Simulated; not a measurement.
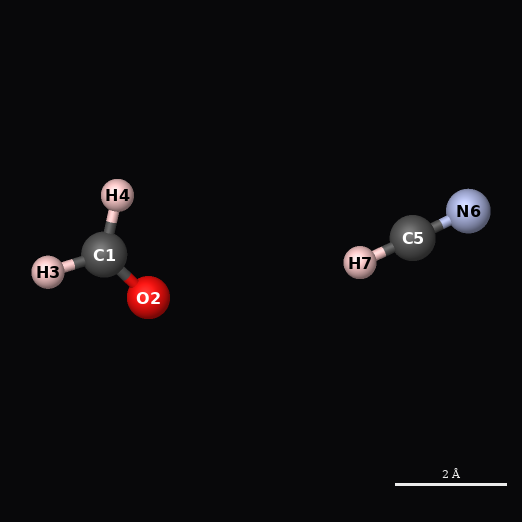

Figure made from data computed with an electronic-structure code.

Geometry: a pair of rigid molecules at a changed separation.

Which atoms are bonded, and how long are the bonds?

```json
{"bond": "C1–O2", "length (Å)": "1.199", "order": "double"}
{"bond": "C1–H3", "length (Å)": "1.105", "order": "single"}
{"bond": "C1–H4", "length (Å)": "1.106", "order": "single"}
{"bond": "C5–N6", "length (Å)": "1.146", "order": "triple"}
{"bond": "C5–H7", "length (Å)": "1.079", "order": "single"}
```

Cost: the PBE-D4/def2-TZVPPD run behind this (7 atoms in its input) took 1.7 s on 2 threads (processor not recorded). The program was a development build.
